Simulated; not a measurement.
```yaml
atoms:
  - { symbol: C, position_ang: [-0.8480, 2.4304, 2.3024] }
  - { symbol: C, position_ang: [-0.6662, 0.7232, -0.6011] }
  - { symbol: Ge, position_ang: [0.0523, 1.1524, 1.1534] }
  - { symbol: O, position_ang: [-0.3003, -0.5924, 2.2278] }
  - { symbol: H, position_ang: [-1.9314, 2.2884, 2.2763] }
  - { symbol: H, position_ang: [-0.4788, 2.3399, 3.3267] }
  - { symbol: H, position_ang: [-0.6186, 3.4364, 1.9329] }
  - { symbol: H, position_ang: [1.5805, 1.0349, 1.3092] }
  - { symbol: H, position_ang: [-0.4485, 1.5705, -1.2620] }
  - { symbol: H, position_ang: [-0.1857, -0.1672, -1.0139] }
  - { symbol: H, position_ang: [-1.7504, 0.5880, -0.5639] }
  - { symbol: H, position_ang: [-1.1532, -1.0610, 2.1580] }
  - { symbol: H, position_ang: [0.4124, -1.2566, 2.2837] }
```

Geometry: B3LYP/6-31G*.

The calculation used an electronic-structure code, isolated molecule in a Gaussian basis; Kohn-Sham density functional theory, functional PBE0.

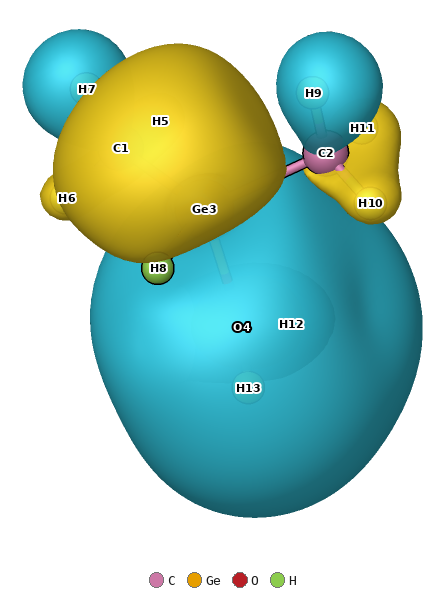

C2H9GeO (charge +1). One frontier orbital at ±0.05 Å⁻³ᐟ² (yellow and cyan are the two phases), seen at a tilt.

**Which orbital is it: HOMO or LUMO?**

The LUMO, at −5.76 eV. It lies mainly on Ge3 (about 40 %), H13 (about 15 %), O4 (about 15 %) and H12 (about 15 %).

Cost: the run behind this (13 atoms in its input) took 5.4 s (wall time) on 2 threads of Intel Xeon 6975P-C (Granite Rapids). Launch command: `dft run input.yaml --threads 2 --pin off --max-ram 4350MiB --events-out events.jsonl --progress --plain --runs-dir runs`. The host was shared, so the time is rough. The program was a development build.
